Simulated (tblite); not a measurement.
# Geometry relaxation, with input and output: CH5O2SSi (part 1 of 2)

System: CH5O2SSi, multiplicity 2.
Method: GFN2-xTB geometry optimisation, gas phase (tblite 0.8.0).

It belongs to a series of runs on one base structure; here: X = H replaced by SO2CH3.

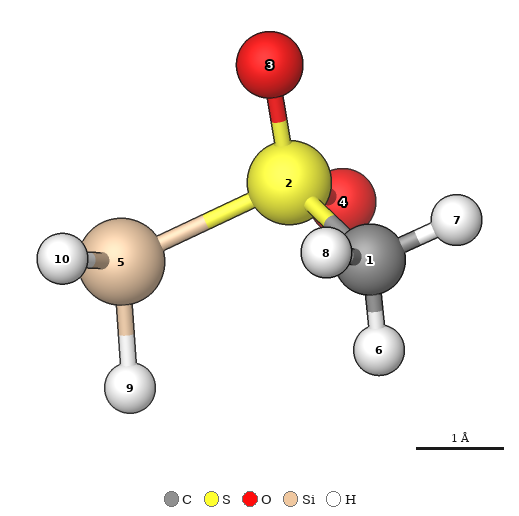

*The structure as given in the input (ball-and-stick view, seen at a tilt; atoms are numbered from 1 in the order of the input).*

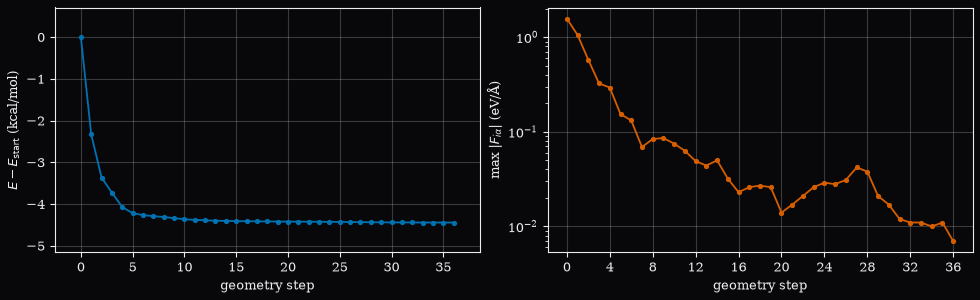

*Progress of the relaxation, step by step (steps are counted from 0).*

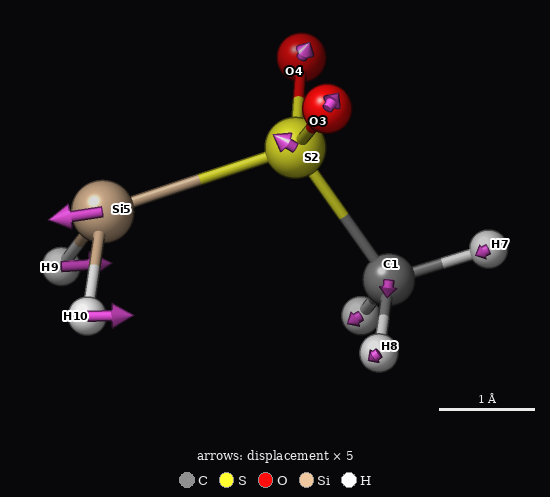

*The starting structure with the displacements as pink arrows, magnified 5 times (ball-and-stick view, seen at a tilt). The two geometries are laid on each other by the best rigid fit.*

Over 36 geometry steps the energy falls by 4.44 kcal/mol. The largest force component goes from 1.6 to 0.007 eV/Å. Si5 moves most after the best rigid fit: 0.12 Å. By element the largest moves are Si 0.12 Å, H 0.11 Å, S 0.06 Å, O 0.05 Å, C 0.04 Å. Among the contacts that change: C1–S2 1.756 → 1.839 Å, S2–Si5 2.139 → 2.218 Å, Si5–H9 1.501 → 1.466 Å, Si5–H10 1.494 → 1.466 Å. Among the angles that change: S2–Si5–H9 111.2° → 103.0°, H9–Si5–H10 105.7° → 110.2°, O3–S2–Si5 105.7° → 109.2°. (Atoms are counted from 1 in the order of the input.)

These pictures come from the run below.

### Input file
```
{"job": {"kind": "relax", "xc": "GFN2-xTB", "basis": "xTB"}, "charge": 0, "multiplicity": 2}
C     -1.178200     0.344600    -0.396000
S     -0.133800    -0.438700     0.777900
O     -0.190400     0.308600     2.027800
O     -0.421300    -1.857000     0.758400
Si     1.873200    -0.228800     0.068900
H     -1.084200    -0.148000    -1.365000
H     -2.216200     0.252700    -0.048400
H     -0.915400     1.408900    -0.461700
H      2.037800    -0.848600    -1.288100
H      2.237400     1.210800    -0.096300
```

The first line tells a small driver script what to run in tblite; the rest is the geometry in Å.

Run as:
```bash
OMP_NUM_THREADS=1 python <driver script> task.json out
```

### What the program printed
```
step      E/eV     max force
  0    -481.94625    1.895
  1    -482.04736    1.188
  2    -482.09217    0.581
  3    -482.10790    0.423
  4    -482.12271    0.340
  5    -482.12915    0.172
  6    -482.13109    0.137
  7    -482.13221    0.096
  8    -482.13307    0.107
  9    -482.13427    0.095
 10    -482.13538    0.103
 11    -482.13610    0.074
 12    -482.13653    0.052
 13    -482.13690    0.053
 14    -482.13720    0.052
 15    -482.13738    0.034
 16    -482.13749    0.032
 17    -482.13758    0.035
 18    -482.13770    0.031
 19    -482.13779    0.029
 20    -482.13785    0.018
 21    -482.13789    0.018
 22    -482.13794    0.026
 23    -482.13802    0.028
 24    -482.13811    0.034
 25    -482.13820    0.031
 26    -482.13830    0.031
 27    -482.13841    0.042
 28    -482.13853    0.038
 29    -482.13863    0.025
 30    -482.13869    0.024
 31    -482.13873    0.017
 32    -482.13876    0.015
 33    -482.13879    0.013
 34    -482.13881    0.013
 35    -482.13883    0.013
 36    -482.13884    0.007
```

### Trajectory as extended XYZ (Å, eV, eV/Å), 37 frames, from step=0 to step=36
```
10
Properties=species:S:1:pos:R:3:forces:R:3 step=0 energy=-481.94625
C    -1.1782    0.3446   -0.3960   -1.3370   0.9440  -0.9430
S    -0.1338   -0.4387    0.7779    0.5560  -0.3210   1.1740
O    -0.1904    0.3086    2.0278   -0.3190  -0.4340  -0.3910
O    -0.4213   -1.8570    0.7584   -0.2680   0.0850   0.2470
Si    1.8732   -0.2288    0.0689    1.5730   0.3360  -1.0020
H    -1.0842   -0.1480   -1.3650    0.0710   0.0850   0.2430
H    -2.2162    0.2527   -0.0484    0.3590   0.0300  -0.0950
H    -0.9154    1.4089   -0.4617   -0.0560  -0.4420   0.0290
H     2.0378   -0.8486   -1.2881   -0.2690   0.1520   0.5670
H     2.2374    1.2108   -0.0963   -0.3100  -0.4350   0.1710
10
Properties=species:S:1:pos:R:3:forces:R:3 step=1 energy=-482.04736
C    -1.1973    0.3581   -0.4095   -0.3680   0.2410  -0.3080
S    -0.1259   -0.4433    0.7947    0.4080  -0.2410  -0.3370
O    -0.1949    0.3024    2.0223   -0.3120   0.0070   0.4740
O    -0.4251   -1.8558    0.7619   -0.2430  -0.0790   0.3020
Si    1.8956   -0.2240    0.0546    1.0560   0.1370  -0.5270
H    -1.0832   -0.1468   -1.3615    0.0290   0.0350   0.0320
H    -2.2111    0.2532   -0.0498   -0.1190   0.0260   0.0120
H    -0.9162    1.4026   -0.4613   -0.0220  -0.0040  -0.0400
H     2.0339   -0.8464   -1.2800   -0.2130   0.0390   0.2760
H     2.2330    1.2045   -0.0939   -0.2160  -0.1610   0.1160
10
Properties=species:S:1:pos:R:3:forces:R:3 step=2 energy=-482.09217
C    -1.2115    0.3677   -0.4205    0.1760  -0.1550   0.0690
S    -0.1145   -0.4499    0.7930    0.1650   0.3400  -0.0220
O    -0.2031    0.3005    2.0306   -0.1540  -0.2870  -0.0920
O    -0.4316   -1.8571    0.7695   -0.1610  -0.1390   0.2310
Si    1.9256   -0.2195    0.0386    0.5770  -0.0580   0.0270
H    -1.0822   -0.1456   -1.3597   -0.0150  -0.0050  -0.1470
H    -2.2119    0.2539   -0.0500   -0.3270   0.0190   0.0660
H    -0.9170    1.4005   -0.4620   -0.0050   0.2430  -0.0760
H     2.0281   -0.8449   -1.2714   -0.1440  -0.1220  -0.1150
H     2.2269    1.1991   -0.0906   -0.1130   0.1640   0.0610
10
Properties=species:S:1:pos:R:3:forces:R:3 step=3 energy=-482.10790
C    -1.2143    0.3691   -0.4238    0.1810  -0.1170   0.1820
S    -0.1075   -0.4463    0.7936    0.0220  -0.2060  -0.2200
O    -0.2087    0.2943    2.0309   -0.1020  -0.1200   0.0640
O    -0.4367   -1.8598    0.7762    0.0030   0.2770   0.1710
Si    1.9469   -0.2187    0.0330    0.3250  -0.1370   0.2340
H    -1.0821   -0.1453   -1.3615   -0.0290  -0.0040  -0.1540
H    -2.2175    0.2544   -0.0490   -0.1750   0.0260   0.0150
H    -0.9174    1.4036   -0.4636   -0.0410   0.1710  -0.0840
H     2.0235   -0.8464   -1.2702   -0.1150  -0.1660  -0.2410
H     2.2227    1.1998   -0.0883   -0.0680   0.2760   0.0330
10
Properties=species:S:1:pos:R:3:forces:R:3 step=4 energy=-482.12271
C    -1.2151    0.3693   -0.4242    0.1070  -0.0500   0.1340
S    -0.1002   -0.4488    0.7908    0.0180   0.0130  -0.0810
O    -0.2161    0.2861    2.0325   -0.0110  -0.0840  -0.0250
O    -0.4414   -1.8558    0.7859    0.0230   0.0660   0.0730
Si    1.9743   -0.2205    0.0316    0.0780  -0.1510   0.2940
H    -1.0825   -0.1449   -1.3658   -0.0560   0.0510  -0.0560
H    -2.2253    0.2555   -0.0480    0.0600   0.0340  -0.0500
H    -0.9187    1.4090   -0.4666   -0.0840   0.0100  -0.0690
H     2.0167   -0.8509   -1.2733   -0.0880  -0.1390  -0.2310
H     2.2172    1.2055   -0.0854   -0.0470   0.2520   0.0120
10
Properties=species:S:1:pos:R:3:forces:R:3 step=5 energy=-482.12915
C    -1.2137    0.3687   -0.4223    0.0500   0.0060   0.0000
S    -0.0956   -0.4483    0.7884   -0.0090  -0.0560  -0.0070
O    -0.2202    0.2800    2.0324    0.0340  -0.0010  -0.0050
O    -0.4437   -1.8538    0.7924    0.0590   0.0450   0.0010
Si    1.9903   -0.2241    0.0361   -0.0090  -0.0840   0.1500
H    -1.0839   -0.1436   -1.3689   -0.0620   0.0840   0.0330
H    -2.2279    0.2568   -0.0486    0.1540   0.0240  -0.0560
H    -0.9211    1.4118   -0.4695   -0.0900  -0.0670  -0.0500
H     2.0114   -0.8558   -1.2790   -0.0730  -0.0520  -0.0780
H     2.2133    1.2131   -0.0836   -0.0540   0.1000   0.0120
10
Properties=species:S:1:pos:R:3:forces:R:3 step=6 energy=-482.13109
C    -1.2121    0.3683   -0.4217    0.0280   0.0170  -0.0260
S    -0.0946   -0.4487    0.7876    0.0160  -0.0120   0.0250
O    -0.2207    0.2782    2.0322    0.0400   0.0190  -0.0010
O    -0.4433   -1.8527    0.7942    0.0440  -0.0230  -0.0180
Si    1.9945   -0.2266    0.0400   -0.0170  -0.0310   0.0470
H    -1.0853   -0.1417   -1.3692   -0.0470   0.0640   0.0150
H    -2.2262    0.2575   -0.0496    0.1320   0.0120  -0.0340
H    -0.9233    1.4116   -0.4712   -0.0660  -0.0440  -0.0410
H     2.0086   -0.8580   -1.2819   -0.0670  -0.0040   0.0160
H     2.2112    1.2168   -0.0829   -0.0630   0.0020   0.0170
10
Properties=species:S:1:pos:R:3:forces:R:3 step=7 energy=-482.13221
C    -1.2103    0.3682   -0.4217    0.0340   0.0070  -0.0280
S    -0.0940   -0.4490    0.7875    0.0300  -0.0030   0.0310
O    -0.2199    0.2779    2.0321    0.0340   0.0240   0.0030
O    -0.4421   -1.8528    0.7945    0.0340  -0.0370  -0.0210
Si    1.9955   -0.2285    0.0430   -0.0070   0.0060  -0.0200
H    -1.0870   -0.1396   -1.3692   -0.0270   0.0320  -0.0230
H    -2.2227    0.2581   -0.0507    0.0660  -0.0030   0.0010
H    -0.9256    1.4108   -0.4729   -0.0320   0.0100  -0.0340
H     2.0060   -0.8592   -1.2830   -0.0640   0.0210   0.0690
H     2.2090    1.2187   -0.0823   -0.0680  -0.0570   0.0220
10
Properties=species:S:1:pos:R:3:forces:R:3 step=8 energy=-482.13307
C    -1.2083    0.3682   -0.4221    0.0380  -0.0020  -0.0170
S    -0.0929   -0.4494    0.7880    0.0370   0.0030   0.0220
O    -0.2187    0.2781    2.0321    0.0270   0.0190   0.0040
O    -0.4406   -1.8533    0.7944    0.0250  -0.0350  -0.0170
Si    1.9961   -0.2298    0.0450   -0.0010   0.0220  -0.0430
H    -1.0888   -0.1374   -1.3697   -0.0060   0.0020  -0.0570
H    -2.2190    0.2584   -0.0515    0.0080  -0.0160   0.0300
H    -0.9279    1.4105   -0.4748   -0.0010   0.0530  -0.0280
H     2.0029   -0.8596   -1.2826   -0.0600   0.0280   0.0840
H     2.2061    1.2190   -0.0814   -0.0670  -0.0760   0.0230
10
Properties=species:S:1:pos:R:3:forces:R:3 step=9 energy=-482.13427
C    -1.2047    0.3683   -0.4230    0.0320  -0.0070  -0.0070
S    -0.0905   -0.4503    0.7890    0.0360   0.0090   0.0000
O    -0.2166    0.2787    2.0322    0.0160   0.0070   0.0020
O    -0.4378   -1.8545    0.7941    0.0170  -0.0150  -0.0080
Si    1.9975   -0.2313    0.0471   -0.0020   0.0270  -0.0420
H    -1.0914   -0.1343   -1.3718    0.0210  -0.0290  -0.0820
H    -2.2136    0.2586   -0.0520   -0.0500  -0.0320   0.0610
H    -0.9313    1.4112   -0.4781    0.0380   0.0860  -0.0160
H     1.9969   -0.8599   -1.2805   -0.0510   0.0240   0.0730
H     2.2004    1.2182   -0.0796   -0.0580  -0.0710   0.0210
10
Properties=species:S:1:pos:R:3:forces:R:3 step=10 energy=-482.13538
C    -1.2007    0.3686   -0.4244    0.0080   0.0000  -0.0080
S    -0.0873   -0.4513    0.7900    0.0210   0.0140  -0.0230
O    -0.2141    0.2792    2.0324    0.0080  -0.0060  -0.0050
O    -0.4346   -1.8558    0.7938    0.0130   0.0110   0.0000
Si    1.9993   -0.2325    0.0487   -0.0100   0.0150  -0.0140
H    -1.0937   -0.1315   -1.3754    0.0420  -0.0400  -0.0690
H    -2.2086    0.2582   -0.0514   -0.0620  -0.0400   0.0720
H    -0.9342    1.4133   -0.4820    0.0630   0.0750  -0.0030
H     1.9895   -0.8599   -1.2771   -0.0400   0.0080   0.0360
H     2.1932    1.2163   -0.0772   -0.0420  -0.0360   0.0150
10
Properties=species:S:1:pos:R:3:forces:R:3 step=11 energy=-482.13610
C    -1.1981    0.3690   -0.4257   -0.0190   0.0110  -0.0150
S    -0.0845   -0.4517    0.7904   -0.0010   0.0180  -0.0350
O    -0.2123    0.2794    2.0324    0.0040  -0.0130  -0.0120
O    -0.4321   -1.8564    0.7936    0.0110   0.0270   0.0020
Si    2.0007   -0.2332    0.0496   -0.0160  -0.0040   0.0180
H    -1.0946   -0.1301   -1.3789    0.0470  -0.0280  -0.0290
H    -2.2059    0.2572   -0.0497   -0.0300  -0.0370   0.0570
H    -0.9351    1.4158   -0.4847    0.0630   0.0300   0.0070
H     1.9835   -0.8598   -1.2742   -0.0320  -0.0080  -0.0020
H     2.1873    1.2145   -0.0753   -0.0280   0.0050   0.0090
10
Properties=species:S:1:pos:R:3:forces:R:3 step=12 energy=-482.13653
C    -1.1973    0.3695   -0.4268   -0.0300   0.0170  -0.0190
S    -0.0831   -0.4516    0.7900   -0.0170   0.0190  -0.0330
O    -0.2113    0.2792    2.0322    0.0030  -0.0110  -0.0150
O    -0.4307   -1.8563    0.7935    0.0090   0.0290  -0.0020
Si    2.0012   -0.2335    0.0502   -0.0150  -0.0150   0.0300
H    -1.0941   -0.1299   -1.3812    0.0400  -0.0090   0.0090
H    -2.2051    0.2560   -0.0478    0.0080  -0.0270   0.0340
H    -0.9343    1.4176   -0.4860    0.0490  -0.0130   0.0100
H     1.9798   -0.8599   -1.2725   -0.0270  -0.0160  -0.0200
H     2.1837    1.2135   -0.0741   -0.0200   0.0270   0.0060
10
Properties=species:S:1:pos:R:3:forces:R:3 step=13 energy=-482.13690
C    -1.1972    0.3702   -0.4280   -0.0250   0.0140  -0.0140
S    -0.0824   -0.4509    0.7890   -0.0240   0.0160  -0.0230
O    -0.2105    0.2790    2.0317   -0.0010  -0.0030  -0.0160
O    -0.4294   -1.8557    0.7934    0.0030   0.0220  -0.0080
Si    2.0011   -0.2340    0.0511   -0.0080  -0.0160   0.0250
H    -1.0927   -0.1301   -1.3829    0.0270   0.0070   0.0370
H    -2.2044    0.2543   -0.0454    0.0370  -0.0130   0.0070
H    -0.9325    1.4189   -0.4867    0.0280  -0.0440   0.0110
H     1.9763   -0.8601   -1.2715   -0.0230  -0.0160  -0.0230
H     2.1805    1.2131   -0.0731   -0.0150   0.0330   0.0030
10
Properties=species:S:1:pos:R:3:forces:R:3 step=14 energy=-482.13720
C    -1.1975    0.3709   -0.4292   -0.0070   0.0030  -0.0010
S    -0.0823   -0.4500    0.7876   -0.0190   0.0100  -0.0090
O    -0.2097    0.2787    2.0309   -0.0060   0.0080  -0.0130
O    -0.4282   -1.8548    0.7929   -0.0060   0.0100  -0.0150
Si    2.0006   -0.2346    0.0524    0.0020  -0.0070   0.0050
H    -1.0910   -0.1302   -1.3836    0.0140   0.0140   0.0440
H    -2.2033    0.2527   -0.0432    0.0420  -0.0010  -0.0110
H    -0.9303    1.4192   -0.4870    0.0110  -0.0500   0.0100
H     1.9731   -0.8606   -1.2711   -0.0190  -0.0100  -0.0130
H     2.1775    1.2134   -0.0722   -0.0120   0.0230   0.0030
10
Properties=species:S:1:pos:R:3:forces:R:3 step=15 energy=-482.13738
C    -1.1975    0.3713   -0.4299    0.0120  -0.0080   0.0120
S    -0.0826   -0.4492    0.7865   -0.0040   0.0020   0.0020
O    -0.2092    0.2788    2.0302   -0.0120   0.0150  -0.0080
O    -0.4276   -1.8541    0.7923   -0.0130   0.0010  -0.0180
Si    2.0001   -0.2352    0.0533    0.0070   0.0050  -0.0130
H    -1.0897   -0.1300   -1.3834    0.0080   0.0070   0.0300
H    -2.2019    0.2516   -0.0420    0.0250   0.0050  -0.0150
H    -0.9287    1.4186   -0.4871    0.0050  -0.0320   0.0090
H     1.9706   -0.8611   -1.2710   -0.0150  -0.0040  -0.0020
H     2.1754    1.2139   -0.0715   -0.0110   0.0090   0.0030
10
Properties=species:S:1:pos:R:3:forces:R:3 step=16 energy=-482.13749
C    -1.1972    0.3714   -0.4300    0.0230  -0.0140   0.0180
S    -0.0828   -0.4488    0.7860    0.0080  -0.0040   0.0090
O    -0.2092    0.2792    2.0297   -0.0150   0.0170  -0.0040
O    -0.4274   -1.8537    0.7917   -0.0160  -0.0030  -0.0160
Si    2.0000   -0.2354    0.0537    0.0070   0.0120  -0.0210
H    -1.0889   -0.1298   -1.3829    0.0070  -0.0030   0.0110
H    -2.2006    0.2511   -0.0416    0.0040   0.0060  -0.0110
H    -0.9278    1.4178   -0.4870    0.0060  -0.0090   0.0080
H     1.9689   -0.8615   -1.2710   -0.0130   0.0000   0.0030
H     2.1739    1.2143   -0.0711   -0.0100   0.0000   0.0020
```

The GFN2-xTB geometry optimisation behind this (10 atoms in its input) needed 0.17 s (wall time) on one thread of Arm Neoverse V1, with a peak memory of 0.18 GiB. The host was shared with other jobs, which can slow a run.
